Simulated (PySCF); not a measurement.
## Electronic structure of C4H8S in real space

Input file:

```
{"job": {"kind": "nmr", "xc": "PBE0", "basis": "pcSseg-1", "pop": false}, "charge": 0, "multiplicity": 1}
C      2.195300    -0.273400     0.023100
S      0.900100    -0.214900    -1.250700
C     -0.392900     0.558800    -0.272800
C     -1.815000     0.195700    -0.558100
C     -1.162800    -0.276500     0.703400
H      2.441000     0.737800     0.335500
H      1.844800    -0.860000     0.867300
H      3.061300    -0.745100    -0.428300
H     -0.156000     1.583700    -0.017700
H     -1.997200    -0.531200    -1.334200
H     -2.558700     0.976400    -0.503600
H     -1.451800     0.173400     1.641700
H     -0.912600    -1.324300     0.776800
```

Command:

```sh
OMP_NUM_THREADS=1 python probes_run.py task.json out
```

Geometry: GFN2-xTB, NEB image 0 of 0 to 8.

All numbers below come from PySCF, PBE0/pcSseg-1, SCF density, gas phase, non-relativistic.

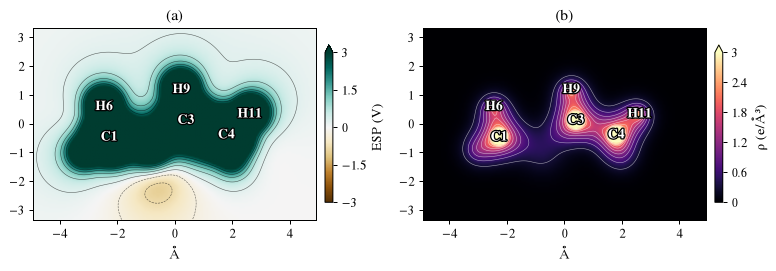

Figure 1. (a) electrostatic potential; (b) electron density on the plane of atoms C4, C3 and H9.

**Read the bonding off the picture.**

- The plane passes through C and H nuclei.
- C–C (1.50 Å): the density is about 1.6 e/Å³ at the midpoint.
- C–H (1.09 Å): ρ is about 2 e/Å³ halfway.
- In this plane, outside the dense part of the molecule, the potential is most negative (−1.0 V) near S2, which lies off the plane.

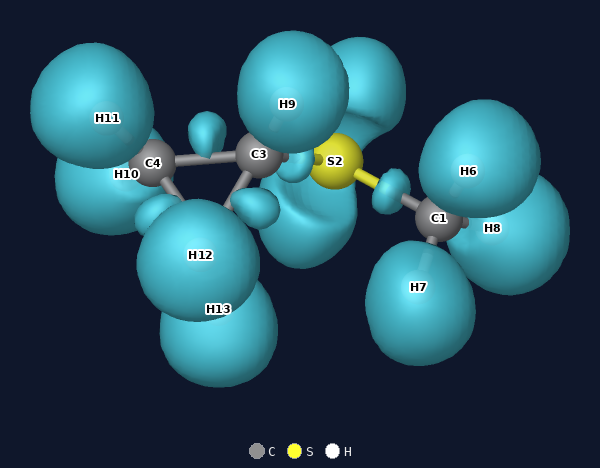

Figure 2. Isosurface of the ELF at 0.85 (cyan), seen at a tilt. Core shells and regions of very low density are left out.

**Describe the localisation domains.**

The ELF exceeds this value in three regions between bonded C–C atoms (shared pairs), two regions between bonded C–S atoms (shared pairs), eight regions around hydrogen nuclei and one region wrapped around S (its lone pairs, merged into a ring or cap). Profiles from the grid: C–C (1.50 Å): the ELF peaks at about 0.90 between the atoms; a covalent bond. C–S (1.80 Å): the ELF peaks at about 0.90 between the atoms, as expected for a shared electron pair.

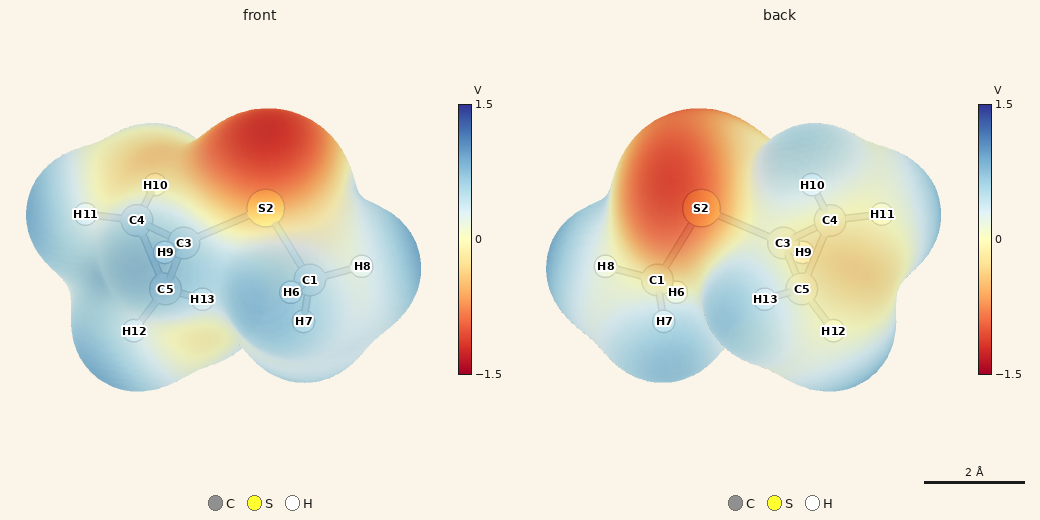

Figure 3. The electrostatic potential painted on the density surface at 0.002 e/bohr³, seen from the front and from behind; red is negative and blue positive.

**Describe the electrostatic potential map.**

The most negative region (about −1.2 V) lies over S2, the most positive (about +0.8 V) over H8, H9, H11 and H12.

Timing: the PBE0/pcSseg-1 NMR shielding run behind this (13 atoms in its input) took 13 s on one thread of Intel Xeon Platinum 8375C, with a peak memory of 0.65 GiB. The host was shared with other jobs, which can slow a run.
